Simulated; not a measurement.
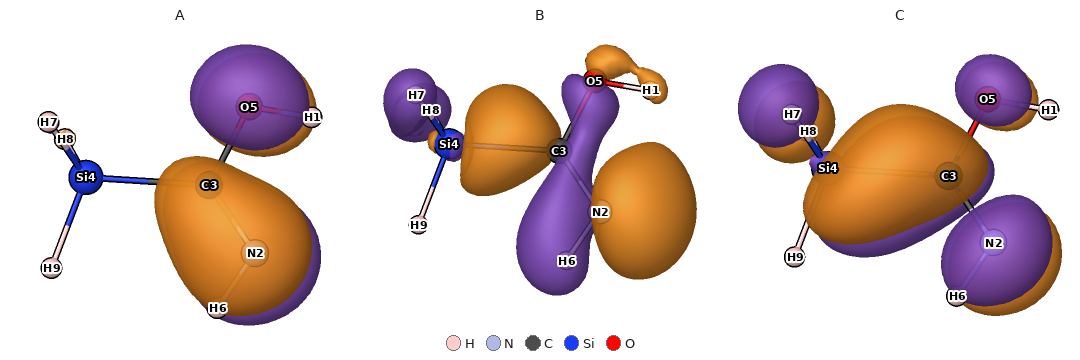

CH5NOSi. Three frontier orbitals at ±0.1 Å⁻³ᐟ² (orange and purple are the two phases), in no order.

The product side of a reaction path; geometry: PBE0-D4/def2-TZVP.

Computed with RKS PBE0-D4/def2-TZVPP.

Input file:

```
crystal:
  periodic: [false, false, false]
  atoms:
    - {symbol: H, position_ang: [-1.225901, 1.159163, -1.794769]}
    - {symbol: N, position_ang: [-0.097785, -0.774626, -1.532767]}
    - {symbol: C, position_ang: [-0.250328, 0.081903, -0.614537]}
    - {symbol: Si, position_ang: [0.393373, 0.000105, 1.172445]}
    - {symbol: O, position_ang: [-0.941372, 1.209518, -0.868295]}
    - {symbol: H, position_ang: [0.438842, -1.576206, -1.217255]}
    - {symbol: H, position_ang: [1.306059, 1.140528, 1.430814]}
    - {symbol: H, position_ang: [-0.746591, 0.044711, 2.120569]}
    - {symbol: H, position_ang: [1.123705, -1.285196, 1.303795]}
basis:
  gaussian: {orbitals: def2-TZVPP}
hamiltonian: {xc: pbe0, dispersion: d4}
output: {orbitals: {seedname: orbitals}}
```

Launched as:

```sh
dft run in.yaml --threads 4 --pin off --events-out ev --progress --plain --max-ram 9574MiB
```

Question: Order the three orbitals by energy and name them.

Answer: A is the HOMO−1 (−8.22 eV). By Hirshfeld shares it lies mainly on N2 (about 45 %), O5 (about 30 %) and C3 (about 15 %); largely a combination of lone pairs on N2 and O5. B is the HOMO (−7.87 eV). Its weight (Hirshfeld) is mainly on N2 (about 60 %), C3 (about 15 %) and Si4 (about 10 %). C is the LUMO (−0.40 eV). It lies mainly on C3 (about 30 %), N2 (about 25 %), Si4 (about 20 %) and O5 (about 5 %).

Question: What is the HOMO–LUMO gap?

Answer: 7.47 eV between the orbital energies.

Timing: the PBE0-D4/def2-TZVPP run behind this (9 atoms in its input) took 1.4 s (wall time) on 4 threads of Arm Neoverse V2. The host was shared, so the time is rough. The program was a development build.
